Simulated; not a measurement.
# Nudged elastic band of BSiH₆F

BSiH₆F, computed with RKS B3LYP-D4/def2-TZVP.

It belongs to a series of runs on one base structure; here: band between the two ends. Figures and captions count atoms from 1; the log counts them from 0 in places.

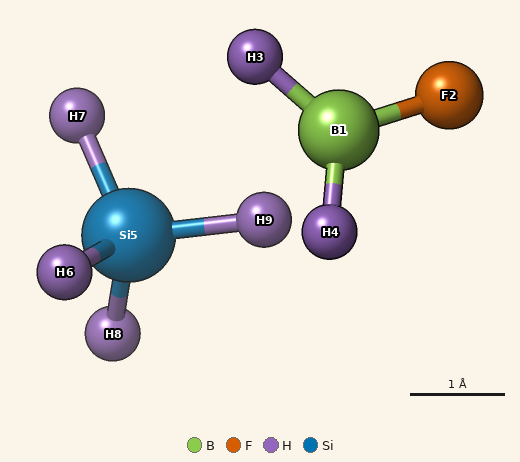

*The structure as given in the input (ball-and-stick view, seen at an oblique angle; atoms are numbered from 1 in the order of the input).*

Bond lengths as drawn: B–F 1.32 Å, B–H 1.19 Å and H–Si 1.48 Å.

Input
```yaml
crystal:
  periodic: [false, false, false]
  atoms:
    - { symbol: B, position_ang: [-0.058199, 0.62901, -0.091296] }
    - { symbol: F, position_ang: [0.21716, 1.54531, 0.821835] }
    - { symbol: H, position_ang: [0.858286, 0.096915, -0.642204] }
    - { symbol: H, position_ang: [-1.204546, 0.407263, -0.336479] }
    - { symbol: Si, position_ang: [0.13655, -2.739219, 1.138708] }
    - { symbol: H, position_ang: [-0.505027, -2.901359, -0.18452] }
    - { symbol: H, position_ang: [1.587163, -3.010877, 1.030099] }
    - { symbol: H, position_ang: [-0.480079, -3.665705, 2.114578] }
    - { symbol: H, position_ang: [-0.06701, -1.34574, 1.606679] }
basis:
  gaussian: { orbitals: def2-TZVP }
hamiltonian:
  xc: b3lyp
  dispersion: d4
neb:
  order_check: false
  images: 7
  f_tol: 0.05
  max_iterations: 60
  final_atoms:
    - { symbol: B, position_ang: [0.09849326, -0.42289441, -0.2297749] }
    - { symbol: F, position_ang: [-0.17437809, 0.40397486, 1.77383748] }
    - { symbol: H, position_ang: [1.09603593, 0.18569378, -0.44433318] }
    - { symbol: H, position_ang: [-0.93291236, 0.00844683, -0.63354833] }
    - { symbol: Si, position_ang: [0.17201503, -2.31428609, 0.48344] }
    - { symbol: H, position_ang: [-0.8246205, -3.24372444, -0.10381147] }
    - { symbol: H, position_ang: [1.50233457, -2.96961981, 0.45046927] }
    - { symbol: H, position_ang: [-0.18748511, -2.21293621, 1.94672529] }
    - { symbol: H, position_ang: [-0.26518473, -0.41905651, 2.21439583] }
  initial_path:
    images:
      - { positions_ang: [[-0.058199, 0.62901, -0.091296], [0.21716, 1.54531, 0.821835], [0.858286, 0.096915, -0.642204], [-1.204546, 0.407263, -0.336479], [0.13655, -2.739219, 1.138708], [-0.505027, -2.901359, -0.18452], [1.587163, -3.010877, 1.030099], [-0.480079, -3.665705, 2.114578], [-0.06701, -1.34574, 1.606679]] }
      - { positions_ang: [[-0.0485599, 0.47235721, -0.06673841], [0.16259222, 1.15747786, 1.03557883], [0.89474791, 0.07677744, -0.63150321], [-1.16756549, 0.30405498, -0.39651977], [0.12861254, -2.5876965, 1.03011636], [-0.55025615, -2.92156609, -0.18387232], [1.56464855, -2.90123577, 0.94339331], [-0.46397893, -3.30746931, 2.10211247], [-0.03594274, -1.27710183, 1.62483274]] }
      - { positions_ang: [[-0.03892081, 0.31570442, -0.04218083], [0.10802444, 0.76964573, 1.24932265], [0.93120983, 0.05663987, -0.62080242], [-1.13058498, 0.20084697, -0.45656055], [0.12067507, -2.43617401, 0.92152472], [-0.59548531, -2.94177317, -0.18322464], [1.5421341, -2.79159453, 0.85668763], [-0.44787885, -2.94923362, 2.08964695], [-0.00487549, -1.20846365, 1.64298648]] }
      - { positions_ang: [[-0.02928171, 0.15905163, -0.01762324], [0.05345665, 0.38181359, 1.46306648], [0.96767174, 0.03650231, -0.61010162], [-1.09360447, 0.09763895, -0.51660132], [0.11273761, -2.28465151, 0.81293308], [-0.64071446, -2.96198026, -0.18257696], [1.51961965, -2.6819533, 0.76998194], [-0.43177878, -2.59099793, 2.07718142], [0.02619177, -1.13982548, 1.66114022]] }
      - { positions_ang: [[-0.01964262, 0.00239883, 0.00693435], [-0.00111113, -0.00601854, 1.67681031], [1.00413366, 0.01636474, -0.59940083], [-1.05662396, -0.00556907, -0.57664209], [0.10480015, -2.13312902, 0.70434144], [-0.68594361, -2.98218734, -0.18192928], [1.4971052, -2.57231206, 0.68327626], [-0.4156787, -2.23276225, 2.06471589], [0.05725902, -1.07118731, 1.67929396]] }
      - { positions_ang: [[0.00989135, -0.10392448, -0.05224297], [-0.04442787, 0.09647981, 1.7010671], [1.02710922, 0.058697, -0.56063392], [-1.02569606, -0.00206509, -0.59086865], [0.12160387, -2.17841828, 0.64911608], [-0.72061283, -3.04757162, -0.16239983], [1.49841254, -2.671639, 0.62507451], [-0.35863031, -2.22780574, 2.03521824], [-0.02335192, -0.90815461, 1.81306943]] }
      - { positions_ang: [[0.03942532, -0.21024779, -0.11142028], [-0.08774461, 0.19897816, 1.7253239], [1.05008479, 0.10102926, -0.521867], [-0.99476816, 0.00143888, -0.60509521], [0.13840759, -2.22370755, 0.59389072], [-0.75528206, -3.11295589, -0.14287038], [1.49971989, -2.77096594, 0.56687276], [-0.30158191, -2.22284923, 2.00572059], [-0.10396285, -0.74512191, 1.9468449]] }
      - { positions_ang: [[0.06895929, -0.3165711, -0.17059759], [-0.13106135, 0.30147651, 1.74958069], [1.07306036, 0.14336152, -0.48310009], [-0.96384026, 0.00494286, -0.61932177], [0.15521131, -2.26899682, 0.53866536], [-0.78995128, -3.17834017, -0.12334092], [1.50102723, -2.87029288, 0.50867102], [-0.24453351, -2.21789272, 1.97622294], [-0.18457379, -0.58208921, 2.08062036]] }
      - { positions_ang: [[0.09849326, -0.42289441, -0.2297749], [-0.17437809, 0.40397486, 1.77383748], [1.09603593, 0.18569378, -0.44433318], [-0.93291236, 0.00844683, -0.63354833], [0.17201503, -2.31428609, 0.48344], [-0.8246205, -3.24372444, -0.10381147], [1.50233457, -2.96961981, 0.45046927], [-0.18748511, -2.21293621, 1.94672529], [-0.26518473, -0.41905651, 2.21439583]] }
```

Run on 4 threads of Arm Neoverse V1, 24 GiB of memory available, shared host.

Launch command:
```bash
dft run input.yaml --threads 4 --pin off --max-ram 5120MiB --backend cpu --events-out ev --progress --plain --runs-dir out
```

Output
```
Engine: dft, aarch64-unknown-linux-gnu
Functional definition: B3LYP
  parameter a0 = 0.2
  parameter ax = 0.72
  parameter ac = 0.81
  exchange = (1 - a0 - ax)*slater_x + ax*b88_x + a0*exact_x
  correlation = (1 - ac)*vwn_rpa_c + ac*lyp_c
850 factors; their error is unknown
mean field evaluation 1: about -11370.1370 eV, gradient 2.9e1 eV
mean field evaluation 2: about -11369.5249 eV, gradient 4.1e1 eV
mean field evaluation 4: about -11371.7182 eV, gradient 1.1e0 eV
mean field evaluation 8: about -11371.7510 eV, gradient 1.5e-1 eV
mean field -11371.75106282 eV, -417.9041435089 hartree, gradient 5.0e-5 eV, S^2 0.000000; 0 other end points of the search recorded, 0 dependent functions left out
the calculation of the forces begins
reference -11371.75134368 eV, -417.9041538304 hartree; 17, 17 occupied and 118, 118 virtual orbitals, 850 factors
850 factors; their error is unknown
mean field evaluation 16: about -11367.6943 eV, gradient 3.3e1 eV
mean field -11370.01701006 eV, -417.8404182454 hartree, gradient 4.9e-5 eV, S^2 0.000000; 0 other end points of the search recorded, 0 dependent functions left out
[... from here on the field's lines of each further geometry are left out, up to the last ...]
NEB iter   1: max|band force component| = 5.876e0 eV/Å  barrier→ = 5.0045 eV  barrier← = 3.3126 eV  Δτ_max = 0.2000 Å  (228 SCF iters)
NEB iter   2: max|band force component| = 2.495e0 eV/Å  barrier→ = 3.1651 eV  barrier← = 1.4733 eV  Δτ_max = 0.2000 Å  (234 SCF iters)
NEB iter   3: max|band force component| = 1.837e0 eV/Å  barrier→ = 2.7404 eV  barrier← = 1.0485 eV  Δτ_max = 0.2000 Å  (215 SCF iters)
NEB iter   4: max|band force component| = 3.818e0 eV/Å  barrier→ = 2.4883 eV  barrier← = 0.7964 eV  Δτ_max = 0.0999 Å  (225 SCF iters)
NEB iter   5: max|band force component| = 3.749e0 eV/Å  barrier→ = 2.5063 eV  barrier← = 0.8144 eV  Δτ_max = 0.0993 Å  (196 SCF iters)
NEB iter   6: max|band force component| = 1.745e0 eV/Å  barrier→ = 2.4332 eV  barrier← = 0.7414 eV  Δτ_max = 0.1584 Å  (202 SCF iters)
NEB iter   7: max|band force component| = 7.887e-1 eV/Å  barrier→ = 2.3612 eV  barrier← = 0.6693 eV  Δτ_max = 0.0964 Å  (203 SCF iters)
NEB iter   8: max|band force component| = 3.481e-1 eV/Å  barrier→ = 2.3217 eV  barrier← = 0.6298 eV  CI = image 5  Δτ_max = 0.0886 Å  (199 SCF iters)
NEB iter   9: max|band force component| = 2.946e-1 eV/Å  barrier→ = 2.3301 eV  barrier← = 0.6382 eV  CI = image 5  Δτ_max = 0.2000 Å  (198 SCF iters)
NEB iter  10: max|band force component| = 2.319e0 eV/Å  barrier→ = 2.3252 eV  barrier← = 0.6334 eV  CI = image 5  Δτ_max = 0.0997 Å  (211 SCF iters)
NEB iter  11: max|band force component| = 1.509e0 eV/Å  barrier→ = 2.3195 eV  barrier← = 0.6276 eV  CI = image 5  Δτ_max = 0.2000 Å  (202 SCF iters)
NEB iter  12: max|band force component| = 2.815e-1 eV/Å  barrier→ = 2.3132 eV  barrier← = 0.6214 eV  CI = image 5  Δτ_max = 0.2000 Å  (208 SCF iters)
NEB iter  13: max|band force component| = 4.803e-1 eV/Å  barrier→ = 2.3110 eV  barrier← = 0.6191 eV  CI = image 5  Δτ_max = 0.1005 Å  (210 SCF iters)
NEB iter  14: max|band force component| = 9.931e-2 eV/Å  barrier→ = 2.3086 eV  barrier← = 0.6168 eV  CI = image 5  Δτ_max = 0.0672 Å  (198 SCF iters)
NEB iter  15: max|band force component| = 6.597e-2 eV/Å  barrier→ = 2.3065 eV  barrier← = 0.6147 eV  CI = image 5  Δτ_max = 0.0629 Å  (199 SCF iters)
NEB iter  16: max|band force component| = 5.727e-2 eV/Å  barrier→ = 2.3045 eV  barrier← = 0.6126 eV  CI = image 5  Δτ_max = 0.0954 Å  (197 SCF iters)
NEB iter  17: max|band force component| = 5.235e-1 eV/Å  barrier→ = 2.3028 eV  barrier← = 0.6110 eV  CI = image 5  Δτ_max = 0.0475 Å  (200 SCF iters)
NEB iter  18: max|band force component| = 4.791e-1 eV/Å  barrier→ = 2.3022 eV  barrier← = 0.6103 eV  CI = image 5  Δτ_max = 0.0477 Å  (198 SCF iters)
NEB iter  19: max|band force component| = 1.877e-1 eV/Å  barrier→ = 2.3021 eV  barrier← = 0.6103 eV  CI = image 5  Δτ_max = 0.0951 Å  (203 SCF iters)
NEB iter  20: max|band force component| = 1.952e-1 eV/Å  barrier→ = 2.3021 eV  barrier← = 0.6102 eV  CI = image 5  Δτ_max = 0.0476 Å  (186 SCF iters)
NEB iter  21: max|band force component| = 6.888e-2 eV/Å  barrier→ = 2.3021 eV  barrier← = 0.6102 eV  CI = image 5  Δτ_max = 0.0477 Å  (179 SCF iters)
NEB iter  22: max|band force component| = 6.587e-2 eV/Å  barrier→ = 2.3021 eV  barrier← = 0.6102 eV  CI = image 5  Δτ_max = 0.0136 Å  (176 SCF iters)
the calculation of the forces begins
reference -11370.00563028 eV, -417.8400000461 hartree; 17, 17 occupied and 118, 118 virtual orbitals, 850 factors
850 factors; their error is unknown
mean field evaluation 1344: about -11369.4062 eV, gradient 6.0e-3 eV
mean field -11369.40617562 eV, -417.8179704939 hartree, gradient 1.1e-5 eV, S^2 0.000000; 1 other end points of the search recorded, 0 dependent functions left out
the calculation of the forces begins
reference -11369.40643113 eV, -417.8179798836 hartree; 17, 17 occupied and 118, 118 virtual orbitals, 850 factors
NEB iter  23: max|band force component| = 3.331e-2 eV/Å  barrier→ = 2.3021 eV  barrier← = 0.6102 eV  CI = image 5  Δτ_max = 0.0000 Å  (353 SCF iters)
```

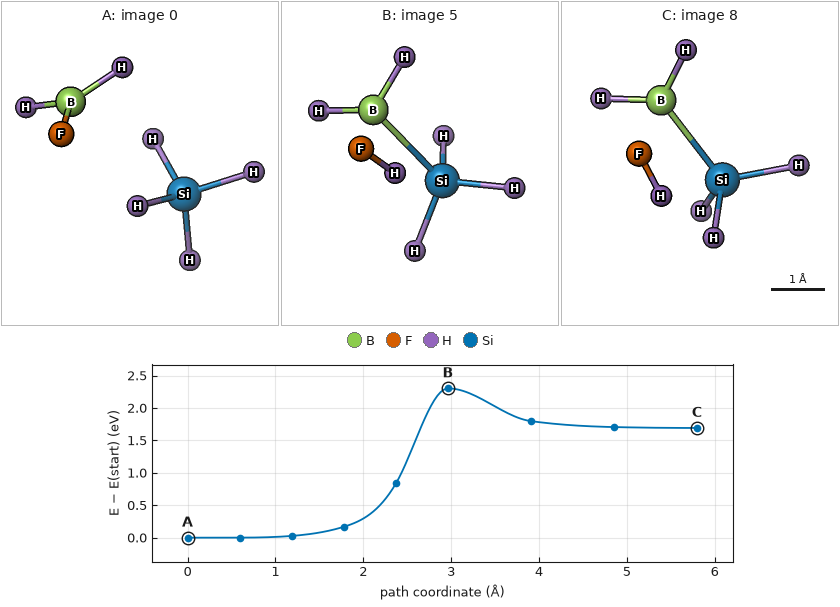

*Images of the last band (counted from 0; ball-and-stick, seen at a tilt) above the energy along the path; the line is a cubic interpolation that uses the forces.*

The highest image is number 5, 2.302 eV above the start and 0.610 eV above the end (the climbing image); the end lies 1.692 eV above the start. The path is 5.80 Å long. The band converged in 23 iterations.

```
Total energy: -11369.60810795 eV, -417.8253913701 hartree
Atom 0 at    -0.122802    -0.275694     0.119563 Å, force    -0.000463     0.000656     0.000819 eV/Å
Atom 1 at     0.309764     0.625036     1.472069 Å, force    -0.000296    -0.000845    -0.000774 eV/Å
Atom 2 at     0.689679    -0.070068    -0.720828 Å, force     0.000019    -0.000181    -0.000223 eV/Å
Atom 3 at    -1.281597    -0.101499    -0.068800 Å, force     0.000062    -0.000055     0.000140 eV/Å
Atom 4 at     0.130003    -2.295411     0.782088 Å, force    -0.000042    -0.000001     0.000109 eV/Å
Atom 5 at    -0.302415    -2.829997    -0.531589 Å, force     0.000227    -0.000005    -0.000256 eV/Å
Atom 6 at     1.508207    -2.757366     1.070437 Å, force    -0.000085     0.000046     0.000264 eV/Å
Atom 7 at    -0.781165    -2.794815     1.838778 Å, force    -0.000216    -0.000036    -0.000221 eV/Å
Atom 8 at     0.334624    -0.484588     1.495681 Å, force     0.000794     0.000421     0.000141 eV/Å
Dipole moment:     0.029187    -0.225328     0.077415 e Å
this run last wrote the band of iteration 23 to [file]
```

The last band as extended XYZ (Å, eV, eV/Å)
```
9
Properties=species:S:1:pos:R:3:forces:R:3 image=0 energy=-11371.90992
B    -0.0582    0.6290   -0.0913    0.0079  -0.0118  -0.0018
F     0.2172    1.5453    0.8218   -0.0036  -0.0055  -0.0098
H     0.8583    0.0969   -0.6422   -0.0124   0.0076   0.0099
H    -1.2045    0.4073   -0.3365    0.0077   0.0070   0.0070
Si    0.1366   -2.7392    1.1387    0.0013  -0.0004  -0.0001
H    -0.5050   -2.9014   -0.1845    0.0016  -0.0009   0.0035
H     1.5872   -3.0109    1.0301   -0.0133   0.0066   0.0059
H    -0.4801   -3.6657    2.1146    0.0053   0.0053  -0.0063
H    -0.0670   -1.3457    1.6067    0.0054  -0.0080  -0.0084
9
Properties=species:S:1:pos:R:3:forces:R:3 image=1 energy=-11371.90924
B    -0.1276    0.6304   -0.0655   -0.0116  -0.0106   0.0035
F     0.1423    1.5456    0.8504    0.0082   0.0081   0.0000
H     0.7751    0.2178   -0.7278    0.0034   0.0049  -0.0001
H    -1.2640    0.2941   -0.2012   -0.0006   0.0034  -0.0039
Si    0.1918   -2.7420    1.1177    0.0001  -0.0002   0.0013
H    -0.3640   -2.8256   -0.2504    0.0005  -0.0019   0.0001
H     1.5671   -3.2862    1.1373    0.0005  -0.0004   0.0006
H    -0.6651   -3.4980    2.0573    0.0003  -0.0015   0.0000
H     0.2288   -1.3205    1.5396   -0.0009  -0.0019  -0.0015
9
Properties=species:S:1:pos:R:3:forces:R:3 image=2 energy=-11371.88281
B    -0.1552    0.4435    0.0421   -0.0062   0.0756  -0.0070
F     0.1721    1.3533    0.9512   -0.0097   0.0236  -0.0314
H     0.6895    0.0814   -0.7193   -0.0050   0.0241  -0.0145
H    -1.2986    0.1087   -0.0308    0.0044   0.0184  -0.0104
Si    0.2138   -2.6119    1.0364    0.0051  -0.0247   0.0171
H    -0.2925   -2.7554   -0.3445    0.0021  -0.0077   0.0106
H     1.5720   -3.1830    1.1505    0.0008  -0.0397   0.0060
H    -0.7112   -3.2505    1.9957    0.0034  -0.0462   0.0047
H     0.2945   -1.1706    1.3762    0.0051  -0.0234   0.0248
9
Properties=species:S:1:pos:R:3:forces:R:3 image=3 energy=-11371.74170
B    -0.1296    0.2208    0.1582   -0.0177   0.1987  -0.0454
F     0.2119    1.1266    1.0875   -0.0509   0.1929  -0.1284
H     0.6649   -0.0488   -0.6954    0.0171   0.0572   0.0201
H    -1.2850   -0.0680    0.0395   -0.0010   0.0583   0.0276
Si    0.1969   -2.4812    0.9525    0.0256  -0.1004   0.0648
H    -0.3208   -2.7069   -0.4103    0.0128   0.0431   0.0344
H     1.5743   -2.9862    1.0950    0.0170  -0.1508   0.0292
H    -0.7256   -3.0107    1.9728    0.0091  -0.1521   0.0320
H     0.2972   -1.0301    1.2575   -0.0118  -0.1470  -0.0344
9
Properties=species:S:1:pos:R:3:forces:R:3 image=4 energy=-11371.07271
B    -0.0981   -0.0281    0.2351    0.1751   1.1405   0.5259
F     0.2696    0.8465    1.2808   -0.2855   0.9476  -0.7515
H     0.6569   -0.1113   -0.7007    0.0301  -0.1354   0.2144
H    -1.2753   -0.1380    0.0012    0.1169  -0.1330   0.1827
Si    0.1600   -2.3395    0.8544    0.1096  -0.2034   0.2939
H    -0.3262   -2.7535   -0.4825    0.0336   0.3875   0.1063
H     1.5452   -2.7883    1.0522    0.1024  -0.1608   0.0458
H    -0.7543   -2.8214    1.8988   -0.0455  -0.1670   0.1000
H     0.3065   -0.8508    1.3180   -0.2366  -1.6761  -0.7175
9
Properties=species:S:1:pos:R:3:forces:R:3 image=5 energy=-11369.60785
B    -0.1228   -0.2757    0.1196   -0.0005   0.0007   0.0008
F     0.3098    0.6250    1.4721   -0.0003  -0.0008  -0.0008
H     0.6897   -0.0701   -0.7208    0.0000  -0.0002  -0.0002
H    -1.2816   -0.1015   -0.0688    0.0001  -0.0001   0.0001
Si    0.1300   -2.2954    0.7821    0.0000   0.0000   0.0001
H    -0.3024   -2.8300   -0.5316    0.0002   0.0000  -0.0003
H     1.5082   -2.7574    1.0704   -0.0001   0.0000   0.0003
H    -0.7812   -2.7948    1.8388   -0.0002   0.0000  -0.0002
H     0.3346   -0.4846    1.4957    0.0008   0.0004   0.0001
9
Properties=species:S:1:pos:R:3:forces:R:3 image=6 energy=-11370.11258
B    -0.1289   -0.4504   -0.0959   -0.0118  -0.0590  -0.0696
F     0.3199    0.5692    1.6172    0.0145  -0.0157   0.0389
H     0.7474    0.0267   -0.7417   -0.0071   0.0255  -0.0236
H    -1.2264   -0.0039   -0.2011    0.0025   0.0245  -0.0226
Si    0.0745   -2.3452    0.5700   -0.0110  -0.0133  -0.0606
H    -0.2753   -3.2012   -0.5900   -0.0063  -0.1187  -0.0059
H     1.4454   -2.7074    1.0268   -0.0084   0.0209  -0.0296
H    -0.8371   -2.6977    1.6979    0.0051   0.0321  -0.0223
H     0.3648   -0.1746    2.1742    0.0225   0.1036   0.1953
9
Properties=species:S:1:pos:R:3:forces:R:3 image=7 energy=-11370.20432
B     0.0078   -0.4587   -0.2331    0.0035  -0.0008  -0.0049
F     0.2317    0.4281    1.8075   -0.0025  -0.0047   0.0060
H     0.9437    0.1201   -0.6814    0.0047   0.0033   0.0006
H    -1.0739    0.0156   -0.3867    0.0041   0.0003  -0.0055
Si    0.1386   -2.3384    0.4779    0.0028   0.0000  -0.0036
H    -0.5469   -3.3112   -0.4121   -0.0113  -0.0049   0.0082
H     1.5133   -2.8331    0.7373    0.0041  -0.0039  -0.0127
H    -0.5765   -2.3850    1.7958    0.0123   0.0119   0.0058
H    -0.1535   -0.2219    2.3522   -0.0177  -0.0012   0.0061
9
Properties=species:S:1:pos:R:3:forces:R:3 image=8 energy=-11370.21807
B     0.0985   -0.4229   -0.2298    0.0031  -0.0147   0.0160
F    -0.1744    0.4040    1.7738   -0.0029  -0.0218   0.0090
H     1.0960    0.1857   -0.4443   -0.0002   0.0044  -0.0033
H    -0.9329    0.0084   -0.6335   -0.0030   0.0048  -0.0072
Si    0.1720   -2.3143    0.4834    0.0006   0.0002  -0.0081
H    -0.8246   -3.2437   -0.1038    0.0027   0.0029   0.0018
H     1.5023   -2.9696    0.4505   -0.0029   0.0014  -0.0010
H    -0.1875   -2.2129    1.9467   -0.0010   0.0012   0.0028
H    -0.2652   -0.4191    2.2144    0.0035   0.0216  -0.0100
```

Results in brief

| quantity | value |
| --- | --- |
| outcome | converged |
| highest image above the start | 2.302 eV |
| highest image above the end | 0.610 eV |
| wall time | 3 min (CPU time 11 min) |
| peak memory | 0.25 GiB |

Remarks

Whether the highest image is a saddle point, and of what order, was not checked.
